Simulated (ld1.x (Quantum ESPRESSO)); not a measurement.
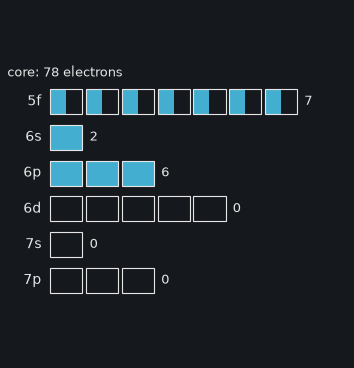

The valence shells of the reference configuration: a box for each of the 2l + 1 orbitals, shaded by the share of the shell that is filled, with the electron count at the right.

# Run report: Cm, pseudopotential generation (part 1 of 2)

Curium (Cm, Z = 96), core [Xe] 4f14 5d10, reference valence 5f7 6s2 6p6 6d0 7s0 7p0 (an ion of charge +3), valence charge 18. Computed at this level: ultrasoft potential, LDA (PZ), fully relativistic, made with ld1.x (Quantum ESPRESSO) 7.5.

Summary:

- outcome: generated; the Bessel test doesn't meet the 6p1/2 level; ld1.x warns of wrong node counts
- configuration tests: test run stopped at test 4 of 7 (negative rho)
- lowest eigenvalue of the overlap operator S in a Bessel basis (separate test): 0.13 (d3/2 channel)
- largest excitation error among the tests solved: -2350 meV (all-electron minus pseudo) for 5f7 6s2 6p6 6d1 7s2 7p0
- range over which the phases arctan(r u′/u) at the test radius agree within 0.05 rad (a looser test near the poles than one of phase shifts): s: not judged, since its reference level lies on a steep step; p1/2: not judged, since its reference level lies on a steep step; p3/2: not judged, since its reference level lies on a steep step; d3/2: between about -1.8 and -1.4 Ry; d5/2: between about -1.8 and -1.2 Ry; f5/2: up to about 2.0 Ry; f7/2: up to about 2.1 Ry
- hardware: 1 CPU thread, shared host
- wall time: 9.9 s

Remarks:

An excitation error of 2350 meV in its own tests makes this a poorly transferable potential. The scattering phases part by more than π/2 and stay apart in p1/2 from about −1.0 Ry: a level there is either far displaced or one that only the pseudo-atom has. In the reference test the empty 7p level comes out at −0.589 Ry against −1.340 Ry all-electron. In the spherical-Bessel test 6p1/2 stands at −5.132 Ry at the top cutoff of 400 Ry against −4.352 Ry all-electron; 6p3/2 stands at −3.898 Ry at the top cutoff of 400 Ry against −3.449 Ry all-electron; 6s stands at −6.100 Ry at the top cutoff of 400 Ry against −5.882 Ry all-electron. The test also has a d3/2 level at −33.4 Ry and a d5/2 level at −9.6 Ry, far below the valence levels of the same l, which points to ghost states. No cutoff can be given, and the search for ghost states has no verdict. ld1.x warns that it found 0 nodes in place of 1 for 7p. It picks states by counting nodes, so it can end on another state than the one meant. In the reference test 7p misses its all-electron level by 0.751 Ry.

The input:
```
 &input
   title='Cm', zed=96., rel=2, dft='PZ', iswitch=3,
   config='[Rn] 5f7 6d0 7s0 7p0', rel_dist='average',
   nld=7, rlderiv=3.80, eminld=-8.0, emaxld=5.0, deld=0.04
 /
 &inputp
   pseudotype=3, tm=.true., lloc=-2, rcloc=2.95,
   nlcc=.false.,
   file_pseudopw='Cm.UPF', file_wfcaegen='ae.wfc', file_wfcncgen='nc.wfc', file_beta='beta', file_chi='chi', file_wfcusgen='us.wfc'
 /
8
6S  1  0   2.00   0.00  1.70  1.75  0.0
7S  2  0   0.00   0.00  1.70  1.75  0.0
6P  2  1   6.00   0.00  2.10  2.25  0.0
7P  3  1   0.00   0.00  2.10  2.25  0.0
6D  3  2   0.00   0.00  2.75  3.50  0.0
6D  3  2   0.00   3.50  2.75  3.50  0.0
5F  4  3   7.00   0.00  1.10  1.50  0.0
5F  4  3   0.00   0.20  1.10  1.50  0.0
 &test
   configts(1)='5f7 6s2 6p6 6d0 7s0 7p0'
 /
```

Input of the test run:
```
 &input
   title='Cm', zed=96., rel=2, dft='PZ', iswitch=2,
   config='[Rn] 5f7 6d0 7s0 7p0', rel_dist='average'
 /
 &test
   file_pseudo='Cm.UPF', nconf=8,
   configts(1)='5f7 6s2 6p6 6d0 7s0 7p0',
   configts(2)='5f7 6s2 6p6 6d1 7s2 7p0',
   configts(3)='5f7 6s2 6p6 6d1 7s1 7p0',
   configts(4)='5f7 6s2 6p6 6d1 7s0 7p0',
   configts(5)='5f7 6s2 6p6 6d0 7s2 7p1',
   configts(6)='5f8 6s2 6p6 6d1 7s0 7p0',
   configts(7)='5f6 6s2 6p6 6d1 7s2 7p0',
   configts(8)='5f7 6s2 6p5 6d1 7s2 7p0'
 /
```

Command:
```bash
ld1.x < Cm.in > Cm.out
```

The program's output:
```
     Program LD1 v.7.5
     --------------------------- All-electron run ----------------------------

     Cm
     dirac relativistic calculation

     atomic number is 96.00
     dft =PZ   lsd =0 sic =0 latt =0  beta=0.20 tr2=1.0E-14
     Exchange-correlation= PZ
                           (   1   1   0   0   0   0   0)
     mesh =1295 r(mesh) = 100.54967 a.u. xmin = -7.00 dx = 0.01250
     1 Ry =  13.60569312 eV, c = 137.03599908

     n l j   nl                  e(Ry)          e(Ha)          e(eV)
     Spin orbit split results
     1 0 0.5 1S 1( 2.00)     -9449.9653     -4724.9826   -128573.3273
     2 0 0.5 2S 1( 2.00)     -1795.6058      -897.8029    -24430.4612
     2 1 0.5 2P 1( 2.00)     -1733.6041      -866.8020    -23586.8848
     2 1 1.5 2P 1( 4.00)     -1385.2426      -692.6213    -18847.1863
     3 0 0.5 3S 1( 2.00)      -460.8882      -230.4441     -6270.7030
     3 1 0.5 3P 1( 2.00)      -432.7641      -216.3820     -5888.0552
     3 1 1.5 3P 1( 4.00)      -351.5962      -175.7981     -4783.7101
     4 0 0.5 4S 1( 2.00)      -121.7682       -60.8841     -1656.7405
     4 1 0.5 4P 1( 2.00)      -108.9637       -54.4819     -1482.5267
     4 1 1.5 4P 1( 4.00)       -87.3274       -43.6637     -1188.1504
     3 2 1.5 3D 1( 4.00)      -307.9094      -153.9547     -4189.3214
     3 2 2.5 3D 1( 6.00)      -291.8590      -145.9295     -3970.9435
     5 0 0.5 5S 1( 2.00)       -29.1451       -14.5726      -396.5393
     5 1 0.5 5P 1( 2.00)       -24.0070       -12.0035      -326.6317
     5 1 1.5 5P 1( 4.00)       -18.5822        -9.2911      -252.8234
     4 2 1.5 4D 1( 4.00)       -67.2060       -33.6030      -914.3846
     4 2 2.5 4D 1( 6.00)       -63.2904       -31.6452      -861.1092
     6 0 0.5 6S 1( 2.00)        -5.8817        -2.9409       -80.0250
     5 2 1.5 5D 1( 4.00)       -11.1012        -5.5506      -151.0394
     5 2 2.5 5D 1( 6.00)       -10.2927        -5.1463      -140.0391
     4 3 2.5 4F 1( 6.00)       -36.7683       -18.3842      -500.2588
     4 3 3.5 4F 1( 8.00)       -35.7108       -17.8554      -485.8707
     6 1 0.5 6P 1( 2.00)        -4.3520        -2.1760       -59.2127
     6 1 1.5 6P 1( 4.00)        -3.4489        -1.7244       -46.9246
     5 3 2.5 5F 1( 3.00)        -2.3151        -1.1576       -31.4991
     5 3 3.5 5F 1( 4.00)        -2.2101        -1.1051       -30.0704
     6 2 1.5 6D 1( 0.00)        -1.7583        -0.8791       -23.9223
     6 2 2.5 6D 1( 0.00)        -1.6842        -0.8421       -22.9145
     7 0 0.5 7S 1( 0.00)        -1.7171        -0.8586       -23.3627
     7 1 0.5 7P 1( 0.00)        -1.3396        -0.6698       -18.2259
     7 1 1.5 7P 1( 0.00)        -1.1721        -0.5860       -15.9472
     Averaged results
     1 0     1S 1( 2.00)     -9449.9653     -4724.9826   -128573.3273
     2 0     2S 1( 2.00)     -1795.6058      -897.8029    -24430.4612
     2 1     2P 1( 6.00)     -1501.3631      -750.6816    -20427.0858
     3 0     3S 1( 2.00)      -460.8882      -230.4441     -6270.7030
     3 1     3P 1( 6.00)      -378.6522      -189.3261     -5151.8251
     4 0     4S 1( 2.00)      -121.7682       -60.8841     -1656.7405
     4 1     4P 1( 6.00)       -94.5395       -47.2698     -1286.2758
     3 2     3D 1(10.00)      -298.2792      -149.1396     -4058.2947
     5 0     5S 1( 2.00)       -29.1451       -14.5726      -396.5393
     5 1     5P 1( 6.00)       -20.3904       -10.1952      -277.4262
     4 2     4D 1(10.00)       -64.8566       -32.4283      -882.4194
     6 0     6S 1( 2.00)        -5.8817        -2.9409       -80.0250
     5 2     5D 1(10.00)       -10.6161        -5.3080      -144.4392
     4 3     4F 1(14.00)       -36.1641       -18.0820      -492.0371
     6 1     6P 1( 6.00)        -3.7499        -1.8750       -51.0206
     5 3     5F 1( 7.00)        -2.2551        -1.1276       -30.6827
     6 2     6D 1( 0.00)        -1.7138        -0.8569       -23.3176
     7 0     7S 1( 0.00)        -1.7171        -0.8586       -23.3627
     7 1     7P 1( 0.00)        -1.2279        -0.6140       -16.7068

     final scf error:  9.7E-15 reached in  32 iterations

     Etot =  -62698.930671 Ry,  -31349.465336 Ha, -853062.409851 eV

     Ekin =   78935.872078 Ry,   39467.936039 Ha, 1073977.251892 eV
     Encl = -163680.678167 Ry,  -81840.339083 Ha,-2226989.077301 eV
     Eh   =   23050.474844 Ry,   11525.237422 Ha,  313617.687067 eV
     Exc  =   -1004.599427 Ry,    -502.299713 Ha,  -13668.271509 eV

     normalization and overlap integrals

     s(1S/1S) =  1.000000  <r> =   0.0128  <r2> =    0.0002  r(max) =   0.0075
     s(2S/2S) =  1.000000  <r> =   0.0528  <r2> =    0.0034  r(max) =   0.0450
     s(2P/2P) =  1.000000  <r> =   0.0425  <r2> =    0.0023  r(max) =   0.0325
     s(2P/2P) =  1.000000  <r> =   0.0533  <r2> =    0.0035  r(max) =   0.0417
     s(3S/3S) =  1.000000  <r> =   0.1379  <r2> =    0.0219  r(max) =   0.1285
     s(3P/3P) =  1.000000  <r> =   0.1292  <r2> =    0.0196  r(max) =   0.1192
     s(3P/3P) =  1.000000  <r> =   0.1486  <r2> =    0.0257  r(max) =   0.1368
     s(4S/4S) =  1.000000  <r> =   0.2986  <r2> =    0.1008  r(max) =   0.2860
     s(4P/4P) =  1.000000  <r> =   0.2962  <r2> =    0.1000  r(max) =   0.2824
     s(4P/4P) =  1.000000  <r> =   0.3340  <r2> =    0.1267  r(max) =   0.3161
     s(3D/3D) =  1.000000  <r> =   0.1278  <r2> =    0.0192  r(max) =   0.1052
     s(3D/3D) =  1.000000  <r> =   0.1334  <r2> =    0.0208  r(max) =   0.1106
     s(5S/5S) =  1.000000  <r> =   0.6131  <r2> =    0.4206  r(max) =   0.5831
     s(5P/5P) =  1.000000  <r> =   0.6345  <r2> =    0.4524  r(max) =   0.5979
     s(5P/5P) =  1.000000  <r> =   0.7148  <r2> =    0.5738  r(max) =   0.6691
     s(4D/4D) =  1.000000  <r> =   0.3289  <r2> =    0.1246  r(max) =   0.3044
     s(4D/4D) =  1.000000  <r> =   0.3399  <r2> =    0.1329  r(max) =   0.3121
     s(6S/6S) =  1.000000  <r> =   1.3417  <r2> =    2.0096  r(max) =   1.2345
     s(5D/5D) =  1.000000  <r> =   0.7895  <r2> =    0.7081  r(max) =   0.7212
     s(5D/5D) =  1.000000  <r> =   0.8174  <r2> =    0.7589  r(max) =   0.7395
     s(4F/4F) =  1.000000  <r> =   0.3251  <r2> =    0.1233  r(max) =   0.2653
     s(4F/4F) =  1.000000  <r> =   0.3304  <r2> =    0.1272  r(max) =   0.2686
     s(6P/6P) =  1.000000  <r> =   1.4871  <r2> =    2.4808  r(max) =   1.3306
     s(6P/6P) =  1.000000  <r> =   1.7184  <r2> =    3.3097  r(max) =   1.5268
     s(5F/5F) =  1.000000  <r> =   1.1870  <r2> =    1.7035  r(max) =   0.9145
     s(5F/5F) =  1.000000  <r> =   1.2194  <r2> =    1.8016  r(max) =   0.9260
     s(6D/6D) =  1.000000  <r> =   2.3408  <r2> =    6.2057  r(max) =   2.0100
     s(6D/6D) =  1.000000  <r> =   2.4300  <r2> =    6.6792  r(max) =   2.0868
     s(7S/7S) =  1.000000  <r> =   3.0518  <r2> =   10.3292  r(max) =   2.8169
     s(7P/7P) =  1.000000  <r> =   3.5005  <r2> =   13.6289  r(max) =   3.2322
     s(7P/7P) =  1.000000  <r> =   3.9197  <r2> =   17.0957  r(max) =   3.6625

     ------------------------ End of All-electron run ------------------------

     --------------------- Generating US pseudopotential ---------------------

      Generating local potential from pseudized AE potential:
      Matching radius rcloc =   2.9500
      Enforcing V''(0)=0 (lloc=-2)

      Local pseudo, rcloc= 2.961 Estimated cut-off energy=     3.41 Ry

     Fully relativistic calculation: |psi|^2

     Wfc 6S LC norm =  0.99964428 SC norm =  0.00035571 missing  0.00000000

     Wfc 7S LC norm =  0.99992467 SC norm =  0.00007429 missing  0.00000104

     Wfc 6P LC norm =  0.99971247 SC norm =  0.00028753 missing  0.00000000

     Wfc 6P LC norm =  0.99978505 SC norm =  0.00021493 missing  0.00000002

     Wfc 7P LC norm =  0.99994048 SC norm =  0.00005912 missing  0.00000039

     Wfc 7P LC norm =  0.99994997 SC norm =  0.00004703 missing  0.00000300

     Wfc 6D LC norm =  0.99988955 SC norm =  0.00011039 missing  0.00000006

     Wfc 6D LC norm =  0.99989769 SC norm =  0.00010159 missing  0.00000072

     Wfc 5F LC norm =  0.99957167 SC norm =  0.00042833 missing  0.00000000

     Wfc 5F LC norm =  0.99959133 SC norm =  0.00040865 missing  0.00000002

      Wfc   6S  rcut= 1.709  Using Troullier-Martins method
      Wfc-us  6S rcutus= 1.752  Estimated cut-off energy=    17.11 Ry

      Wfc   7S  rcut= 1.709  Using Troullier-Martins method
      Wfc-us  7S rcutus= 1.752  Estimated cut-off energy=    31.06 Ry

      Wfc   6P  rcut= 2.087  Using Troullier-Martins method
      Wfc-us  6P rcutus= 2.249  Estimated cut-off energy=    16.97 Ry

      Wfc   6P  rcut= 2.087  Using Troullier-Martins method
      Wfc-us  6P rcutus= 2.249  Estimated cut-off energy=    16.42 Ry

      Wfc   7P  rcut= 2.087  Using Troullier-Martins method
      Wfc-us  7P rcutus= 2.249  Estimated cut-off energy=    31.38 Ry

      Wfc   7P  rcut= 2.087  Using Troullier-Martins method
      Wfc-us  7P rcutus= 2.249  Estimated cut-off energy=    28.28 Ry

      Wfc   6D  rcut= 2.747  Using Troullier-Martins method
      Wfc-us  6D rcutus= 3.528  Estimated cut-off energy=     9.75 Ry

      Wfc   6D  rcut= 2.747  Using Troullier-Martins method
      Wfc-us  6D rcutus= 3.528  Estimated cut-off energy=     9.70 Ry

      Wfc   6D  rcut= 2.747  Using Troullier-Martins method
      Wfc-us  6D rcutus= 3.528  Estimated cut-off energy=    15.66 Ry

      Wfc   6D  rcut= 2.747  Using Troullier-Martins method
      Wfc-us  6D rcutus= 3.528  Estimated cut-off energy=    15.25 Ry

      Wfc   5F  rcut= 1.089  Using Troullier-Martins method
      Wfc-us  5F rcutus= 1.508  Estimated cut-off energy=    69.77 Ry

      Wfc   5F  rcut= 1.089  Using Troullier-Martins method
      Wfc-us  5F rcutus= 1.508  Estimated cut-off energy=    69.62 Ry

      Wfc   5F  rcut= 1.089  Using Troullier-Martins method
      Wfc-us  5F rcutus= 1.508  Estimated cut-off energy=   104.03 Ry

      Wfc   5F  rcut= 1.089  Using Troullier-Martins method
      Wfc-us  5F rcutus= 1.508  Estimated cut-off energy=   100.18 Ry

     ------------------- End of pseudopotential generation -------------------

     --------------------------- All-electron run ----------------------------

     Cm
     dirac relativistic calculation

     atomic number is 96.00
     dft =PZ   lsd =0 sic =0 latt =0  beta=0.20 tr2=1.0E-14
     Exchange-correlation= PZ
                           (   1   1   0   0   0   0   0)
     mesh =1295 r(mesh) = 100.54967 a.u. xmin = -7.00 dx = 0.01250
     1 Ry =  13.60569312 eV, c = 137.03599908

     n l j   nl                  e(Ry)          e(Ha)          e(eV)
     Spin orbit split results
     1 0 0.5 1S 1( 2.00)     -9449.9653     -4724.9826   -128573.3273
     2 0 0.5 2S 1( 2.00)     -1795.6058      -897.8029    -24430.4612
     2 1 0.5 2P 1( 2.00)     -1733.6041      -866.8020    -23586.8848
     2 1 1.5 2P 1( 4.00)     -1385.2426      -692.6213    -18847.1863
     3 0 0.5 3S 1( 2.00)      -460.8882      -230.4441     -6270.7030
     3 1 0.5 3P 1( 2.00)      -432.7641      -216.3820     -5888.0552
     3 1 1.5 3P 1( 4.00)      -351.5962      -175.7981     -4783.7101
     4 0 0.5 4S 1( 2.00)      -121.7682       -60.8841     -1656.7405
     4 1 0.5 4P 1( 2.00)      -108.9637       -54.4819     -1482.5267
     4 1 1.5 4P 1( 4.00)       -87.3274       -43.6637     -1188.1504
     3 2 1.5 3D 1( 4.00)      -307.9094      -153.9547     -4189.3214
     3 2 2.5 3D 1( 6.00)      -291.8590      -145.9295     -3970.9435
     5 0 0.5 5S 1( 2.00)       -29.1451       -14.5726      -396.5393
     5 1 0.5 5P 1( 2.00)       -24.0070       -12.0035      -326.6317
     5 1 1.5 5P 1( 4.00)       -18.5822        -9.2911      -252.8234
     4 2 1.5 4D 1( 4.00)       -67.2060       -33.6030      -914.3846
     4 2 2.5 4D 1( 6.00)       -63.2904       -31.6452      -861.1092
     6 0 0.5 6S 1( 2.00)        -5.8817        -2.9409       -80.0250
     5 2 1.5 5D 1( 4.00)       -11.1012        -5.5506      -151.0394
     5 2 2.5 5D 1( 6.00)       -10.2927        -5.1463      -140.0391
     4 3 2.5 4F 1( 6.00)       -36.7683       -18.3842      -500.2588
     4 3 3.5 4F 1( 8.00)       -35.7108       -17.8554      -485.8707
     6 1 0.5 6P 1( 2.00)        -4.3520        -2.1760       -59.2127
     6 1 1.5 6P 1( 4.00)        -3.4489        -1.7244       -46.9246
     5 3 2.5 5F 1( 3.00)        -2.3151        -1.1576       -31.4991
     5 3 3.5 5F 1( 4.00)        -2.2101        -1.1051       -30.0704
     6 2 1.5 6D 1( 0.00)        -1.7583        -0.8791       -23.9223
     6 2 2.5 6D 1( 0.00)        -1.6842        -0.8421       -22.9145
     7 0 0.5 7S 1( 0.00)        -1.7171        -0.8586       -23.3627
     7 1 0.5 7P 1( 0.00)        -1.3396        -0.6698       -18.2259
     7 1 1.5 7P 1( 0.00)        -1.1721        -0.5860       -15.9472
     Averaged results
     1 0     1S 1( 2.00)     -9449.9653     -4724.9826   -128573.3273
     2 0     2S 1( 2.00)     -1795.6058      -897.8029    -24430.4612
     2 1     2P 1( 6.00)     -1501.3631      -750.6816    -20427.0858
     3 0     3S 1( 2.00)      -460.8882      -230.4441     -6270.7030
     3 1     3P 1( 6.00)      -378.6522      -189.3261     -5151.8251
     4 0     4S 1( 2.00)      -121.7682       -60.8841     -1656.7405
     4 1     4P 1( 6.00)       -94.5395       -47.2698     -1286.2758
     3 2     3D 1(10.00)      -298.2792      -149.1396     -4058.2947
     5 0     5S 1( 2.00)       -29.1451       -14.5726      -396.5393
     5 1     5P 1( 6.00)       -20.3904       -10.1952      -277.4262
     4 2     4D 1(10.00)       -64.8566       -32.4283      -882.4194
     6 0     6S 1( 2.00)        -5.8817        -2.9409       -80.0250
     5 2     5D 1(10.00)       -10.6161        -5.3080      -144.4392
     4 3     4F 1(14.00)       -36.1641       -18.0820      -492.0371
     6 1     6P 1( 6.00)        -3.7499        -1.8750       -51.0206
     5 3     5F 1( 7.00)        -2.2551        -1.1276       -30.6827
     6 2     6D 1( 0.00)        -1.7138        -0.8569       -23.3176
     7 0     7S 1( 0.00)        -1.7171        -0.8586       -23.3627
     7 1     7P 1( 0.00)        -1.2279        -0.6140       -16.7068

     final scf error:  9.7E-15 reached in  32 iterations

     Etot =  -62698.930671 Ry,  -31349.465336 Ha, -853062.409851 eV

     Ekin =   78935.872078 Ry,   39467.936039 Ha, 1073977.251892 eV
     Encl = -163680.678167 Ry,  -81840.339083 Ha,-2226989.077301 eV
     Eh   =   23050.474844 Ry,   11525.237422 Ha,  313617.687067 eV
     Exc  =   -1004.599427 Ry,    -502.299713 Ha,  -13668.271509 eV

     normalization and overlap integrals
```

(Continued in part 2.)
